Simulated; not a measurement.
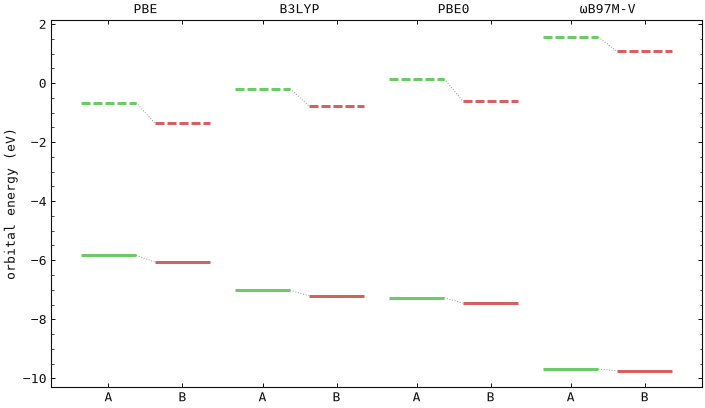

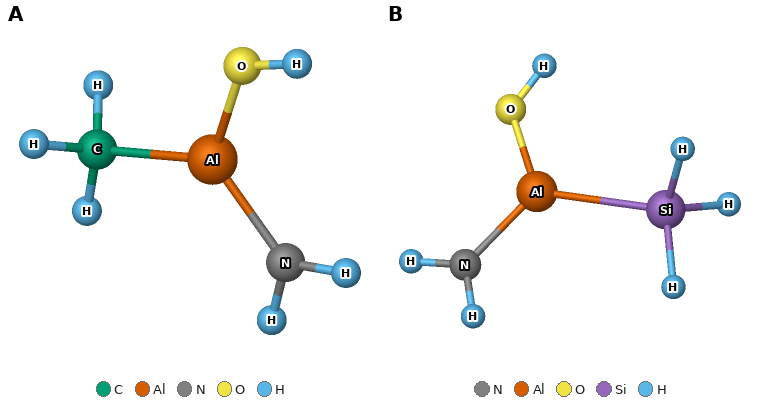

One change: A, CH₆AlNO (SMILES [CH3][Al]([NH2])[OH]), becomes B, AlSiNH₆O (SMILES [NH2][Al]([OH])[SiH3]). CH₃ on Al is replaced by SiH₃. HOMO (solid) and LUMO (dashed) computed in def2-TZVPP at PBE0-D4/def2-TZVP geometries, both minima by their frequencies, gas phase. Empty levels above zero depend strongly on the basis.

Question: What does the change do to HOMO and LUMO?

Answer: PBE: the HOMO falls by 0.22 eV, the LUMO falls by 0.69 eV, and the separation goes from 5.18 to 4.71 eV. B3LYP: the HOMO falls by 0.18 eV, the LUMO falls by 0.58 eV, and the separation goes from 6.83 to 6.43 eV. PBE0: the HOMO falls by 0.18 eV, the LUMO falls by 0.74 eV, and the separation goes from 7.41 to 6.84 eV. ωB97M-V: the HOMO falls by 0.05 eV, the LUMO falls by 0.48 eV, and the separation goes from 11.25 to 10.82 eV.

Question: Do the functionals agree on the effect?

Answer: They agree on the direction for both levels; the HOMO shift lies between −0.22 and −0.05 eV and the LUMO shift between −0.74 and −0.48 eV, while the separations themselves differ by up to 6.1 eV between functionals.
